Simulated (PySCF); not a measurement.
# CH$_{9}$NOSi$_{2}$: what the fields show

| atom | x (Å) | y (Å) | z (Å) |
| --- | --- | --- | --- |
| C | -1.7966 | -0.9070 | 0.0363 |
| Si | -0.5819 | 0.2009 | 0.9738 |
| N | -0.7211 | 1.7827 | 0.3030 |
| O | 0.9531 | -0.2757 | 0.7393 |
| Si | 2.3707 | -0.4914 | 0.0009 |
| H | -2.8211 | -0.7106 | 0.3360 |
| H | -1.7292 | -0.7481 | -1.0358 |
| H | -1.5945 | -1.9558 | 0.2288 |
| H | -0.7181 | 0.0818 | 2.4308 |
| H | -1.6245 | 2.2238 | 0.2667 |
| H | -0.0124 | 2.4627 | 0.5261 |
| H | 2.2214 | -0.2891 | -1.4405 |
| H | 2.7610 | -1.8647 | 0.3166 |
| H | 3.2923 | 0.4901 | 0.5759 |

Geometry: GFN2-xTB.

Method: PBE0/pcSseg-1, SCF density, gas phase, non-relativistic (PySCF).

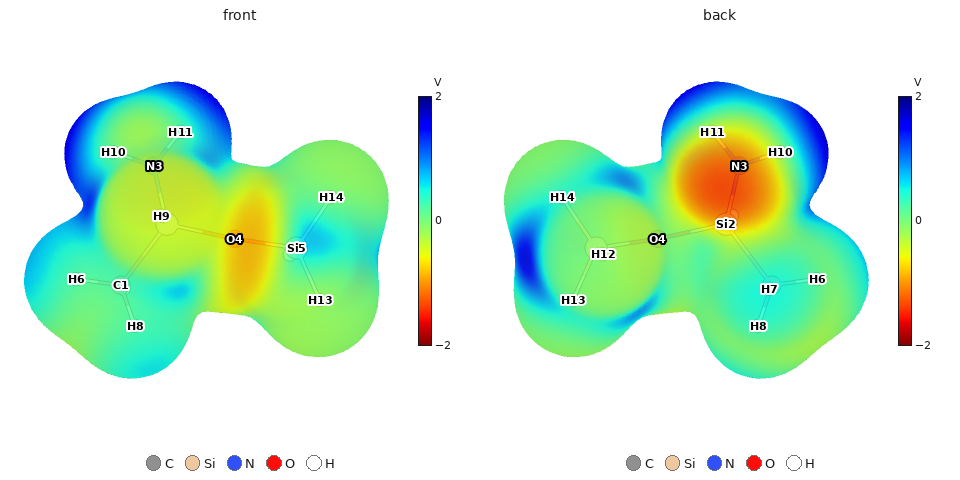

Figure 1. The molecular electrostatic potential painted on the density surface at 0.002 e/bohr³, seen from the front and from behind; the colour scale runs from red (negative) to blue (positive).

Describe the electrostatic potential map.

The most negative region (about −1.4 V) lies over N3, the most positive (about +1.6 V) over Si5, H10 and H11. N3 is a likely acceptor of a hydrogen bond.

What dipole moment does the calculation give?

Its dipole moment is 1.28 D.

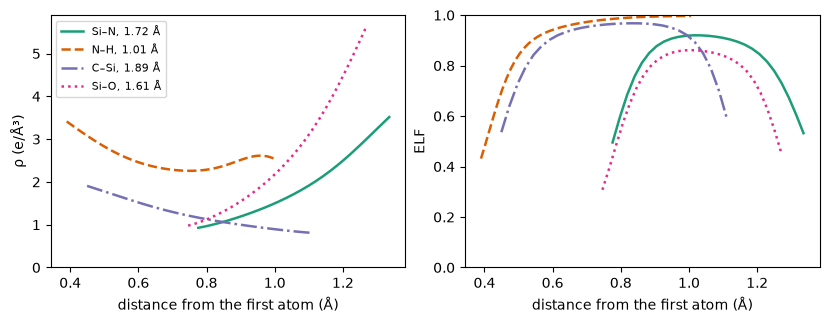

Figure 2. Total electron density and ELF along straight lines between neighbouring atoms. The curves leave out the atomic cores.

What can be read from the curves?

Si–N (1.72 Å): ρ is about 1.1 e/Å³ halfway; the ELF peaks at about 0.90 between the atoms, as expected for a polar covalent bond.
N–H (1.01 Å): the density is about 2.8 e/Å³ at the midpoint; the ELF climbs to about 1 towards the hydrogen, as it does in any bond to H (a covalent bond by its length).
C–Si (1.89 Å): ρ is about 0.95 e/Å³ halfway; the ELF peaks at about 0.95 between the atoms, as expected for localised, covalent bonding.
Si–O (1.61 Å): ρ at the midpoint is about 1.1 e/Å³; the ELF peaks at about 0.85 between the atoms (a short, strongly polar bond).

Run time: the PBE0/pcSseg-1 NMR shielding run behind this (14 atoms in its input) took 20 s of wall time on one thread of Arm Neoverse V1, with a peak memory of 0.67 GiB. The host was shared with other jobs.
